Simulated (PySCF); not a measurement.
# Run report: C9H7FOSe, NMR shielding calculation

- system: C9H7FOSe, SMILES FCc1c([SeH])oc2ccccc12
- method: GIAO PBE0/6-31G* NMR shielding, non-relativistic, gas phase (PySCF 2.14.0)

The geometry comes from this level: GFN2-xTB. Figures and captions count atoms from 1; the log counts them from 0 in places.

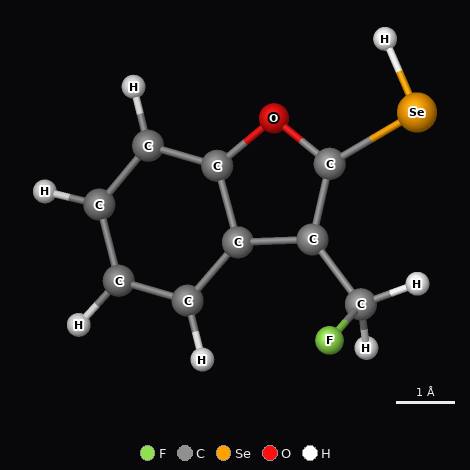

**Figure 1.** The input geometry (ball-and-stick view, seen at a tilt).

### The input
```
{"job": {"xc": "PBE0", "basis": "6-31G*", "kind": "nmr", "pop": false}, "charge": 0, "multiplicity": 1}
F     -2.247393    -2.134005    -1.020048
C     -2.298613    -1.325177     0.094462
C     -1.300040    -0.227233     0.010016
C     -1.559773     1.101512    -0.147336
Se    -3.178390     2.055413    -0.267260
O     -0.439270     1.857989    -0.189119
C      0.605515     0.994240    -0.072174
C      1.955256     1.299721    -0.068322
C      2.834160     0.241761     0.063655
C      2.381170    -1.072512     0.183525
C      1.036649    -1.375554     0.180245
C      0.130632    -0.325610     0.053607
H     -2.109519    -1.976498     0.955548
H     -3.315906    -0.914601     0.142557
H     -2.489015     3.317137    -0.376748
H      2.295341     2.317888    -0.166174
H      3.895707     0.435668     0.071409
H      3.104756    -1.867909     0.279626
H      0.688928    -2.392979     0.265069
```

The first line tells a small driver script what to run in PySCF; the rest is the geometry in Å.

Launch command:
```bash
OMP_NUM_THREADS=1 python <driver script> task.json out
```

### Log
```
coarse grid: 81736 points
cycle   1  E = -2922.4933495005  dE =  1.628e+00  |g| = 7.002e-01  |ddm| = 4.951e+00
cycle   2  E = -2922.4072100492  dE =  8.614e-02  |g| = 9.734e-01  |ddm| = 1.567e+00
cycle   3  E = -2922.5910938166  dE = -1.839e-01  |g| = 1.290e-01  |ddm| = 1.026e+00
cycle   4  E = -2922.5948068346  dE = -3.713e-03  |g| = 6.303e-02  |ddm| = 2.201e-01
cycle   5  E = -2922.5957749540  dE = -9.681e-04  |g| = 1.985e-02  |ddm| = 7.926e-02
cycle   6  E = -2922.5958596182  dE = -8.466e-05  |g| = 6.321e-03  |ddm| = 2.663e-02
cycle   7  E = -2922.5958686882  dE = -9.070e-06  |g| = 2.130e-03  |ddm| = 8.853e-03
final grid: 174368 points
cycle   8  E = -2922.5959263983  dE =  1.943e-06  |g| = 3.528e-03  |ddm| = 6.061e-03
cycle   9  E = -2922.5959191853  dE =  7.213e-06  |g| = 6.350e-03  |ddm| = 1.044e-02
cycle  10  E = -2922.5959294225  dE = -1.024e-05  |g| = 5.374e-04  |ddm| = 7.025e-03
cycle  11  E = -2922.5959294877  dE = -6.522e-08  |g| = 7.641e-05  |ddm| = 5.890e-04
cycle  12  E = -2922.5959294893  dE = -1.538e-09  |g| = 1.860e-05  |ddm| = 1.026e-04
cycle  13  E = -2922.5959294894  dE = -9.004e-11  |g| = 4.084e-06  |ddm| = 2.194e-05
```

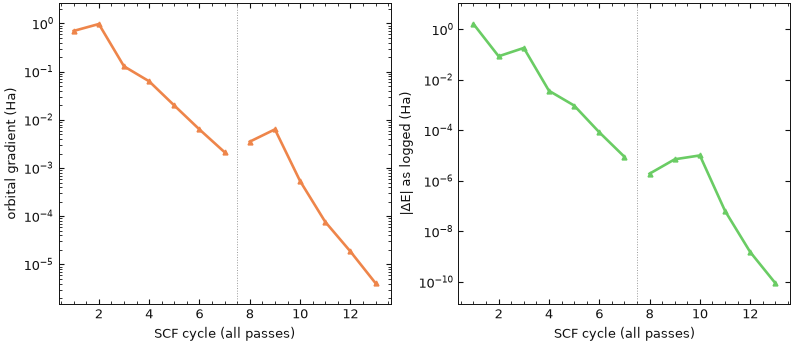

**Figure 2.** Convergence of the self-consistent field: orbital gradient and size of the energy change against the SCF cycle. The dotted line marks the change from a coarse to the final integration grid. The first 7 cycles use a coarse grid, the final grid takes over at cycle 8, and the field converges after 13 cycles in all.

```
converged SCF energy = -2922.5959294894

GIAO shielding tensors (ppm)
atom      isotropic    diamagn.    paramagn.     s11        s22        s33       span
  0 F      418.647     470.855     -52.209    394.044    402.238    459.658     65.614
  1 C      122.341     241.553    -119.212     90.370    103.187    173.465     83.095
  2 C       84.126     258.365    -174.238     13.364     84.416    154.598    141.234
  3 C       49.667     258.040    -208.374    -10.651     66.344     93.307    103.958
  4 Se    1866.607    2997.296   -1130.689   1402.095   1764.797   2432.928   1030.834
  5 O       97.560     405.294    -307.734     40.265     49.161    203.253    162.988
  6 C       47.470     258.491    -211.021    -18.718     38.199    122.928    141.646
  7 C       90.829     262.033    -171.204     20.138     67.960    184.388    164.249
  8 C       79.845     256.367    -176.522    -12.169     65.531    186.173    198.341
  9 C       78.653     257.100    -178.447    -15.736     64.031    187.664    203.401
 10 C       83.298     264.794    -181.496     -2.247     65.348    186.793    189.040
 11 C       72.277     254.122    -181.845      5.508     36.524    174.799    169.290
 12 H       26.532      28.787      -2.255     23.969     25.873     29.755      5.786
 13 H       26.904      27.468      -0.564     21.462     28.114     31.137      9.676
 14 H       28.577      29.130      -0.553     18.485     26.713     40.533     22.047
 15 H       25.174      29.871      -4.697     20.362     26.296     28.863      8.501
 16 H       25.067      27.160      -2.093     20.548     26.670     27.984      7.436
 17 H       24.988      28.149      -3.161     20.533     26.342     28.088      7.554
 18 H       24.641      32.603      -7.962     19.278     25.237     29.409     10.131
```

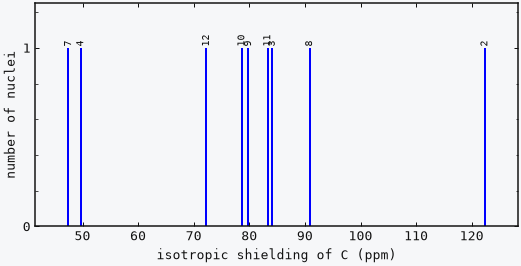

**Figure 3.** Isotropic shieldings of the carbon nuclei in this fixed geometry, labelled by atom number; shielding grows to the right, so chemical shift grows to the left. The least shielded is C7 (47.5 ppm), the most shielded C2 (122.3 ppm).

### Key numbers

| quantity | value |
| --- | --- |
| outcome | converged |
| total energy | −2922.595929 hartree |
| HOMO | −5.98 eV |
| LUMO | −0.48 eV |
| dipole moment | 1.76 D |
| isotropic shielding, F | 418.6 ppm |
| isotropic shielding, C | 47.5 to 122.3 ppm |
| isotropic shielding, Se | 1866.6 ppm |
| isotropic shielding, O | 97.6 ppm |
| isotropic shielding, H | 24.6 to 28.6 ppm |
| hardware | 1 CPU thread, shared host |
| wall time | 45 s |
| peak memory | 1 GiB |

### Remarks

Spin–orbit coupling is left out, which matters for the heavy atoms.

Hardware used: one thread of Arm Neoverse V1. The machine was shared with other jobs.
